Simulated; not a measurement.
# Dielectric response of AlAs (110) films, part 7 of 7

How well do thin zincblende AlAs (110) films screen a perpendicular field?

Plane-wave DFT, PBE, built-in PAW (the session's first sound run).

So far. Step 44 (The bulk crystal): The gap is 1.44 eV. Step 45 (Band edges against the vacuum, levels PBE): The program warns that the averaged potential varies by 0.05 eV in the slab's middle, which these edges carry as an error.

### Step 46. The bulk with HSE06, k-mesh 6×6×6

This step: plane-wave DFT, HSE06, built-in PAW.

System of this step: zincblende AlAs. The structure is cubic, space group F-43m (No. 216). The conventional cell has a = 5.660 Å, b = 5.660 Å, c = 5.660 Å, α = 90.00°, β = 90.00°, γ = 90.00°. Nearest to Al lie 4 As at 2.45 Å. Nearest to As lie 4 Al at 2.45 Å. Farther neighbours are not listed.

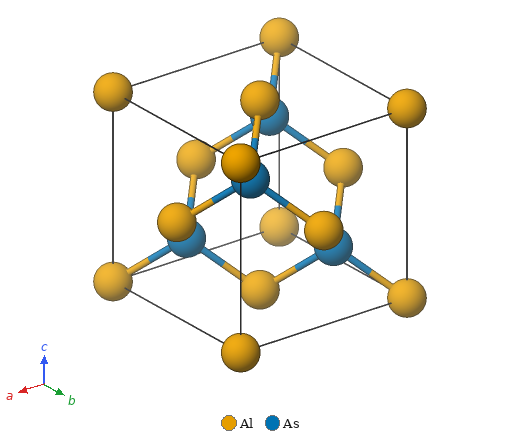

The cell of this step (aluminium orange, arsenic blue). Bonds to atoms that aren't drawn are left out. Some periodic images of atoms are drawn too.

A hybrid functional removes part of the gap error, and is affordable in the small bulk cell.

The input, input.yaml:

```yaml
crystal:
  lattice:
    - [0.0, 2.83, 2.83]
    - [2.83, 0.0, 2.83]
    - [2.83, 2.83, 0.0]
  atoms:
    - { symbol: Al, position: [0.0, 0.0, 0.0] }
    - { symbol: As, position: [0.25, 0.25, 0.25] }
kpoints:
  mp_grid: { grid: [6, 6, 6] }
hamiltonian:
  xc: hse06
scf:
  occupations: { method: fixed }
  convergence: { dr2_threshold: 1.0e-08 }
output:
  eigenvalues: true
checkpoint:
  write: bulk-hse.run
  compress: false
  write_wavefunctions: false
```

Command:

```console
$ dft run input.yaml --threads 16 --pin off --max-ram 32768MiB --backend cpu --events-out ev --progress --plain --runs-dir out
```

Numbers of over 12 decimals in the logs are rounded to 6 here.

Output:

```text
[...]
davidson cushion auto → on  (no smearing: the cushion is to keep the highest requested band from converging to the state above it; pin scf.eigensolver.cushion to override)
Crystal: 2 atoms, lattice volume = 45.330 Å³
Basis set: ecut = 420 eV, 893 PW (Γ)
Bands: 13, of which v1, the nominal top of the filled ones, is band 9 counted from 1 (8 counted from 0)
Symmetry: 24 space group operations
[...]
k-points: 16 of 216 (time reversal used)
[...]
SCF iter   1: F=—  HF=-5394.588822 eV  |F-HF|=—  |Δ(HF+E_count)|=         —  Δρ=1.36e-3  dr2=1.67e-3  ethr=1.77e-3  ⟨swp⟩=6.8  Hψ=941  notcnv=0
[...]
SCF iter   2: F=-5394.588576 eV  HF=-5394.588579 eV  |F-HF|=3.22e-6  |Δ(HF+E_count)|=   2.42e-4  Δρ=4.57e-4  dr2=9.63e-5  ethr=5.33e-7  ⟨swp⟩=3.2  Hψ=1227  notcnv=0  defer=1
SCF 1 stopped early in 2 iterations: F = -5394.588576 eV  dr2 = 9.63e-5
[...]
Exchange kernel: α = 0.2500, screened, ω = 0.2079 Å⁻¹, Wigner–Seitz truncation, v(0) = 1046.6363 eV·Å³, q-mesh 6×6×6, nearest image of the exchange supercell L = 24.01 Å, pair-density grid 15×15×15, without the augmentation charges, whose exchange is taken in its separable form by FFT convolution over the k-point mesh (sized by the pseudopotential files, 24×24×24 at the most), smooth part of the exact exchange by density-matrix convolution
Frozen-core exchange: fock
SCF iter   1: F=—  HF=-5396.326262 eV  |F-HF|=—  |Δ(HF+E_count)|=         —  Δρ=4.15e-3  dr2=5.79e-3  ethr=5.35e-6  ⟨swp⟩=6.7  Hψ=1028  notcnv=0
[...]
SCF iter   7: F=-5396.321277 eV  HF=-5396.321277 eV  |F-HF|=3.70e-7  |Δ(HF+E_count)|=   4.62e-5  Δρ=5.36e-5  dr2=9.13e-7  ethr=1.02e-9  ⟨swp⟩=5.2  Hψ=933  notcnv=0  defer=1
SCF 2 stopped early in 7 iterations: F = -5396.321277 eV  dr2 = 9.13e-7
hybrid outer 1: dexx = +4.458e-3 eV, tail = 4.25e-5 eV
[...]
Frozen-core exchange: fock
SCF iter   1: F=—  HF=-5396.321504 eV  |F-HF|=—  |Δ(HF+E_count)|=         —  Δρ=4.85e-5  dr2=4.70e-7  ethr=1.18e-6  ⟨swp⟩=2.1  Hψ=482  notcnv=0
[...]
SCF iter   4: F=-5396.321504 eV  HF=-5396.321504 eV  |F-HF|=1.33e-10  |Δ(HF+E_count)|=   4.32e-9  Δρ=9.43e-7  dr2=5.34e-10  ethr=5.80e-11  ⟨swp⟩=3.0  Hψ=585  notcnv=0
SCF 3 converged in 4 iterations: F = -5396.321504 eV  dr2 = 5.34e-10
hybrid outer 2: dexx = +2.290e-7 eV, tail = 8.91e-9 eV, Δε = 1.93e-3 eV (about 6.64e-5 eV left of the loop's levels)
hybrid SCF converged: 2 outer / 11 inner (+2 warm-up), last move |dexx| = 2.29e-7 eV, tail = 8.91e-9 eV
[...]
Free energy (F): -5396.321504 eV
Frozen-core exchange: fock
[...]
Internal energy: -5396.321504 eV  (E = F + TS)
E sigma→0 (E₀):  -5396.321504 eV
Fermi energy:    5.930232 eV
[...]
--- Band table (eV; the first three rows and the last of 16) ---
  k-point 0: bands = [... 5 lower, -7.1261, 5.9302, 5.9302, 5.9302, 8.8873, 11.0907, 11.0907, 11.0907]
  k-point 1: bands = [... 5 lower, -6.8257, 3.7271, 5.6494, 5.6494, 9.6201, 11.5577, 11.5577, 12.0522]
  k-point 2: bands = [... 5 lower, -6.0613, 1.0412, 5.2112, 5.2112, 9.1092, 11.6802, 11.6802, 14.4560]
  k-point 15: bands = [... 5 lower, -4.8691, 0.2411, 2.7376, 3.0279, 9.8303, 10.8658, 14.1201, 14.8366]
```

The job ended after 2.1 s (16 threads of Arm Neoverse V2, shared host; peak memory 1.3 GiB; 19 s of CPU time).

This step gave:

| Property | Result |
| --- | --- |
| gap on the k-mesh | 2.077 eV |

The gap is 2.08 eV.

### Step 47. Band edges against the vacuum, levels HSE06

This step: plane-wave DFT, PBE, built-in PAW; band edges against the vacuum, bulk levels by HSE06.

System of this step: AlAs (110), 16 units. The cell holds 32 atoms: 16 Al and 16 As. Its edges and angles: a = 4.002 Å, b = 5.660 Å, c = 48.017 Å, α = 90.0°, β = 90.0°, γ = 90.0°. It derives from AlAs (zincblende AlAs). Vacuum lies along c.

The same line-up with the hybrid's levels.

The input, align.yaml:

```yaml
surface:
  bulk: { run: bulk.run, levels_from: { run: bulk-hse.run } }
  slab: { run: end16.run, axis: 3 }
  face: plus
  period: 2.00111
```

Command:

```console
$ dft align-bands align.yaml -- --threads 16 --pin off
```

Output:

```text
plus face
ionisation energy 5.600 eV
electron affinity 3.523 eV
  bulk: levels by hse06 on the potential of pbe; from 23.01 to 25.01 Å its average varies by 0.0495 eV and climbs by -0.0000; the bulk's density to 1.95 % (its layers are strained against the bulk's: take a thicker slab or side, or run the bulk at their strain)
  vacuum: slopes by 0.0000 eV/Å; line-up 6.4151 eV
  of the bulk's run: of the levels' run: its band edges are its mesh's, and a band can turn off it. A run with kpoints.band_path: { path: [VBM, CBM], npoints: 1 } finds the zone's; its band edges are of a coarser mesh than the slab's or the interface's, whose density can shift them: a run under levels_from is taken as it is
[...]
```

Run time: 0.07 s. Hardware: 16 threads.

Numbers from this step:

```yaml
ionisation_energy: 5.600 eV
electron_affinity: 3.523 eV
```

Check by hand: ionisation energy less affinity, 5.60 − (3.52) = 2.08 eV, is the bulk gap at this level.

The program warns that the averaged potential varies by 0.05 eV in the slab's middle, which these edges carry as an error.

### Step 48. Varying the input: scf.occupations.method = "tetrahedron_uncorrected"

This step: plane-wave DFT, PBE, built-in PAW.

System of this step: AlAs (110), 5 units. The cell holds 10 atoms: 5 Al and 5 As. Cell: a = 4.002 Å, b = 5.660 Å, c = 26.004 Å, α = 90.0°, β = 90.0°, γ = 90.0°. It derives from AlAs (zincblende AlAs). Vacuum lies along c.

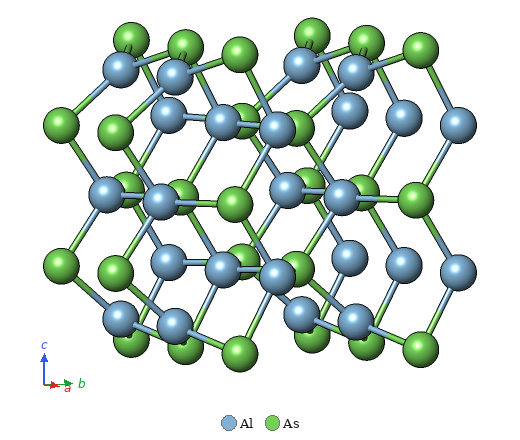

The cell of this step (aluminium light blue, arsenic green). 2×2×1 cells are drawn. Some periodic images of atoms are drawn too.

A run with a changed input: it repeats the earlier run at 0.05 V/Å, 5 units with scf.occupations.method from fixed to tetrahedron_uncorrected.

The input, input.yaml:

```yaml
crystal:
  lattice:
    - [4.00222438, 0.0, 0.0]
    - [0.0, 5.66, 0.0]
    - [0.0, 0.0, 26.004448763]
  atoms:
    - { symbol: Al, position: [0.5, 0.55575873, 0.3617004829] }
    - { symbol: As, position: [0.0, 0.7637780771, 0.3340315377] }
    - { symbol: Al, position: [0.0, -0.0285535246, 0.4182844291] }
    - { symbol: As, position: [0.5, 0.2267150446, 0.4219222565] }
    - { symbol: Al, position: [0.5, 0.4782742381, 0.5000000032] }
    - { symbol: As, position: [0.0, 0.7363292914, 0.499999996] }
    - { symbol: Al, position: [0.0, -0.0285535675, 0.5817155708] }
    - { symbol: As, position: [0.5, 0.226714997, 0.5780777457] }
    - { symbol: Al, position: [0.5, 0.5557586882, 0.6382995162] }
    - { symbol: As, position: [0.0, 0.7637780256, 0.6659684619] }
kpoints:
  mp_grid: { grid: [8, 6, 1] }
hamiltonian:
  xc: pbe
scf:
  occupations: { method: tetrahedron_uncorrected }
  convergence: { dr2_threshold: 1.0e-10 }
efield:
  axis: 3
  dipole_correction: true
  ramp_position: 0.97
  ramp_width: 0.06
  amplitude: 0.05
output:
  write_potential: true
  write_density: true
  volumetric_format: npy
```

Command:

```console
$ dft run input.yaml --threads 16 --pin off --max-ram 32768MiB --backend cpu --events-out ev --progress --plain --runs-dir out
```

Output:

```text
band count auto-derived: 56 (N_el = 90.0; filled up to band 45; 55 by the electrons, moments and atoms)
[...]
Crystal: 10 atoms, lattice volume = 589.068 Å³
Basis set: ecut = 420 eV, 11581 PW (Γ)
Bands: 56, of which v1, the nominal top of the filled ones, is band 45 counted from 1 (44 counted from 0)
Symmetry: 2 space group operations
k-points: 20 of 48 (time reversal used)
[...]
SCF iter   1: F=—  HF=-26972.571090 eV  |F-HF|=—  |Δ(HF+E_count)|=         —  Δρ=2.41e-2  dr2=5.70e0  ethr=3.10e-3  p=0.066 e·Å  D=2.03e-2 V/Å  ΔV_dip=-0.53 eV  dr2_dipole=2.54e-4  V_vac-E_F(+/−)=7.37/6.71 eV  ⟨swp⟩=7.0  Hψ=4711  notcnv=0  defer=6
[...]
SCF iter  13: F=-26971.030925 eV  HF=-26971.030925 eV  |F-HF|=7.64e-11  |Δ(HF+E_count)|=   1.18e-9  Δρ=1.03e-7  dr2=8.63e-11  ethr=1.00e-12  p=0.062 e·Å  D=1.91e-2 V/Å  ΔV_dip=-0.50 eV  dr2_dipole=5.96e-13  V_vac-E_F(+/−)=5.55/4.86 eV  ⟨swp⟩=7.8  Hψ=4259  notcnv=0
SCF 1 converged in 13 iterations: F = -26971.030925 eV  dr2 = 8.63e-11
[...]
SCF converged after 13 iterations
[...]
Free energy (F): -26971.030925 eV
[...]
Internal energy: -26971.030925 eV  (E = F + TS)
E sigma→0 (E₀):  -26971.030925 eV
Fermi energy:    -0.729880 eV
Dipole field:    D = 0.019142 V/Å  (p = 0.062315 e·Å, saw-weighted, corrected)
Work function:   not extracted (applied field tilts the vacuum); planar V_es + V_field profile in the machine report
[...]
--- Band table (eV; the first three rows and the last of 20) ---
  k-point 0: bands = [... 41 lower, -1.2963, -1.1528, -1.0254, -0.7299, 0.8537, 1.0933, 1.4515, 1.8962, ... 7 higher]
  k-point 1: bands = [... 41 lower, -1.3899, -1.1284, -1.1085, -0.9217, 0.9547, 1.4940, 1.5199, 1.9288, ... 7 higher]
  k-point 2: bands = [... 41 lower, -1.3838, -1.3531, -1.3244, -1.1155, 1.1751, 1.5061, 1.7411, 1.8677, ... 7 higher]
  k-point 19: bands = [... 41 lower, -2.2586, -1.8689, -1.2880, -1.2690, 0.8069, 1.6678, 2.0972, 2.5027, ... 7 higher]
```

Wall time 5.8 s (16 threads); peak memory 2.7 GiB.

Numbers from this step:

```
gap on the k-mesh       : 0.7255 eV
dipole along the normal : 0.06232 e·Å
```

| quantity | this run | earlier run | difference |
| --- | --- | --- | --- |
| dipole along the normal (e·Å) | 0.06232 | 0.06232 | -2.1e-7 |
| gap on the k-mesh (eV) | 0.7255 | 0.7255 | 2.1e-7 |

Nothing in the table moves by 0.01 in its unit (for the dipole 0.5 % and 5e-5 e·Å). The run took 13 SCF cycles against 14.

### Step 49. A changed input

This step: plane-wave DFT, PBE, built-in PAW, but for the change named below.

Another changed input: it repeats the earlier run at 0.05 V/Å, 5 units with magnetization to spin_polarized: true, scf.eigensolver.kind to davidson and basis.precision to f64.

The input, input.yaml:

```yaml
crystal:
  lattice:
    - [4.00222438, 0.0, 0.0]
    - [0.0, 5.66, 0.0]
    - [0.0, 0.0, 26.004448763]
  atoms:
    - { symbol: Al, position: [0.5, 0.55575873, 0.3617004829], spin: 4.0 }
    - { symbol: As, position: [0.0, 0.7637780771, 0.3340315377], spin: -0.5 }
    - { symbol: Al, position: [0.0, -0.0285535246, 0.4182844291], spin: 0.5 }
    - { symbol: As, position: [0.5, 0.2267150446, 0.4219222565], spin: 2.0 }
    - { symbol: Al, position: [0.5, 0.4782742381, 0.5000000032], spin: -2.0 }
    - { symbol: As, position: [0.0, 0.7363292914, 0.499999996], spin: -0.5 }
    - { symbol: Al, position: [0.0, -0.0285535675, 0.5817155708], spin: 4.0 }
    - { symbol: As, position: [0.5, 0.226714997, 0.5780777457], spin: 0.5 }
    - { symbol: Al, position: [0.5, 0.5557586882, 0.6382995162], spin: -1.0 }
    - { symbol: As, position: [0.0, 0.7637780256, 0.6659684619], spin: 0.5 }
kpoints:
  mp_grid: { grid: [8, 6, 1] }
hamiltonian:
  xc: pbe
scf:
  occupations: { method: fixed }
  convergence: { dr2_threshold: 1.0e-10 }
  eigensolver: { kind: davidson }
efield:
  axis: 3
  dipole_correction: true
  ramp_position: 0.97
  ramp_width: 0.06
  amplitude: 0.05
output:
  write_potential: true
  write_density: true
  volumetric_format: npy
magnetization:
  spin_polarized: true
basis:
  precision: f64
```

Output:

```text
Error: inconsistent input (scf.occupations.method, magnetization): a σ = 0 step fill (method: fixed, or a smearing width below the step floor) with no hard lock on the total moment puts the same N_el/2 bands in each spin channel, which gives a total moment of zero, but the starting moments sum to +7.5000 μB; make the starting moments (crystal.atoms[].spin / magnetization.per_species / magnetization.initial_magnetization) sum to zero, or set magnetization.spin_locking.lock_magnetization: hard with an even integer magnetization.initial_magnetization, or use a smearing method with a finite width, such as fermi_dirac
```

Elapsed: 0.05 s, on 16 threads; peak memory 0.066 GiB.

The input was rejected at the start.

The program's message: “Error: inconsistent input (scf.occupations.method, magnetization): a σ = 0 step fill (method: fixed, or a smearing width below the step floor) with no hard lock on the total moment puts the same N_el/ …”

### Step 50. Outcome

```json
{"electronic ε from the thickness series": "9.52", "static ε from the thickness series": "11.5", "local electronic ε, middle of 16 units": "9.53", "ionisation energy, levels by PBE": "5.16 eV", "electron affinity, levels by PBE": "3.71 eV", "ionisation energy, levels by HSE06": "5.60 eV", "electron affinity, levels by HSE06": "3.52 eV"}
```

What this shows: The films give an electronic ε of 9.52 and a static ε of 11.5. The slope of the series and the field inside the thickest film give 9.52 and 9.53, in agreement. Ions raise ε from 9.52 to 11.5. HSE06 levels deepen the valence edge by 0.44 eV on the same PBE surface dipole. The alignment warns that the averaged potential still varies by 0.05 eV in the slab's middle, which the band edges carry as an error. The in-plane lattice constants are held at typed bulk values. Semilocal functionals tend to overestimate the electronic ε a little.

[Logs are printed without paths, hosts, clocks, repeated set-up lines and the standing remarks that a program may print on its own settings, such as how far it seeks lower states.]

[Hosts, paths, dates, database ids (printed as entryN), source tags and the programs' standing remarks are cut or masked in the printed files.]

[Maps of the electrostatic potential energy from the program leave out the sawtooth potential of an applied field or a dipole correction, so their vacuum need not be flat; planar profiles and work functions include it.]
